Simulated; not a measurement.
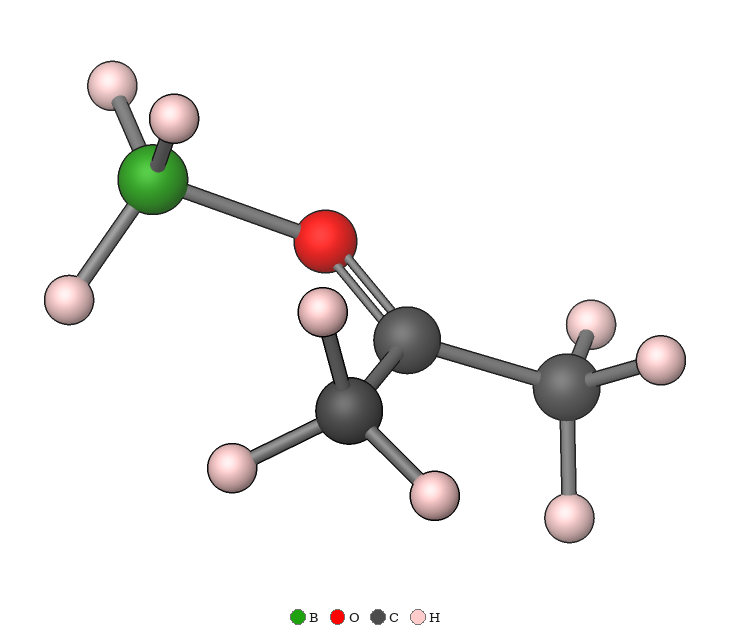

The picture shows the input geometry.

The calculation was set up as follows.

```yaml
crystal:
  periodic: [false, false, false]
  atoms:
    - {symbol: B, position_ang: [-1.846048, 0.323444, 0.922059]}
    - {symbol: O, position_ang: [-0.378335, -0.280300, 0.981178]}
    - {symbol: C, position_ang: [0.438883, -0.201210, 0.061425]}
    - {symbol: C, position_ang: [0.106038, 0.482184, -1.205162]}
    - {symbol: C, position_ang: [1.777590, -0.812082, 0.253295]}
    - {symbol: H, position_ang: [-2.330059, 0.048423, 1.988302]}
    - {symbol: H, position_ang: [-2.381828, -0.220206, -0.025657]}
    - {symbol: H, position_ang: [-1.697854, 1.516359, 0.732800]}
    - {symbol: H, position_ang: [-0.201855, 1.507316, -0.973918]}
    - {symbol: H, position_ang: [0.929609, 0.468595, -1.915624]}
    - {symbol: H, position_ang: [-0.788932, 0.012131, -1.626224]}
    - {symbol: H, position_ang: [1.953052, -1.556255, -0.529467]}
    - {symbol: H, position_ang: [2.547964, -0.044755, 0.130496]}
    - {symbol: H, position_ang: [1.858874, -1.272746, 1.235298]}
basis:
  gaussian: {orbitals: def2-SVP}
hamiltonian: {xc: {name: revPBE}}
md: {timestep: 1 fs, n_steps: 30, ensemble: nvt_langevin, temperature: 1000, initial_velocities: maxwell_boltzmann, friction: 0.01, seed: 897}
```

It was started with:

```sh
dft run in.yaml --threads 2 --pin off --events-out ev --progress --plain --max-ram 22528MiB --backend cpu
```

What the program printed (its end):

```
mean field -5973.32865591 eV, -219.5157792370 hartree, gradient 1.7e-5 eV, S^2 0.000000; 1 other end points of the search recorded, 0 dependent functions left out
the calculation of the forces begins
reference -5973.32870603 eV, -219.5157810790 hartree; 20, 20 occupied and 95, 95 virtual orbitals, 1293 factors
md step    30: t =    30.00 fs  T =   900.5 K  F+E_penalty+E_count = -5973.32865591 eV  E_kin = 1.629598 eV  (29 SCF iters)
Total energy: -5973.32870603 eV, -219.5157810790 hartree
Atom 0 at    -1.984857     0.075769     1.144040 Å, force     0.183853    -0.624535    -0.016316 eV/Å
Atom 1 at    -0.240295    -0.322490     0.992345 Å, force    -0.886089     0.769335    -0.297210 eV/Å
Atom 2 at     0.433221    -0.162806    -0.063489 Å, force     0.148947     0.191968     1.626461 eV/Å
Atom 3 at    -0.192960     0.578898    -1.157986 Å, force     1.995311     0.107588    -1.225941 eV/Å
Atom 4 at     1.760853    -0.963523    -0.006728 Å, force    -0.284601     2.178932    -0.131288 eV/Å
Atom 5 at    -2.157296    -0.748543     2.037559 Å, force    -0.235796     0.513506     0.323496 eV/Å
Atom 6 at    -2.417170    -0.410421     0.097794 Å, force     0.022084     0.152098    -0.180584 eV/Å
Atom 7 at    -2.265657     1.307057     1.260156 Å, force     0.667573    -0.740948     0.098071 eV/Å
Atom 8 at    -0.398568     1.610090    -0.926557 Å, force    -0.535016     0.900008     0.609961 eV/Å
Atom 9 at     0.446895     0.604476    -2.030967 Å, force     0.735130     0.044760    -0.724009 eV/Å
Atom 10 at    -1.069792     0.077165    -1.483774 Å, force    -1.728052    -0.643210    -0.125091 eV/Å
Atom 11 at     1.526155    -1.680396    -0.784355 Å, force     0.714300    -0.946426    -0.744625 eV/Å
Atom 12 at     2.826387    -0.443379    -0.061663 Å, force    -2.109483    -0.836295    -0.102413 eV/Å
Atom 13 at     1.452693    -1.357256     0.953786 Å, force     1.311839    -1.066781     0.889488 eV/Å
Dipole moment:     0.948847     0.013446    -0.740748 e Å
```

The run converged.
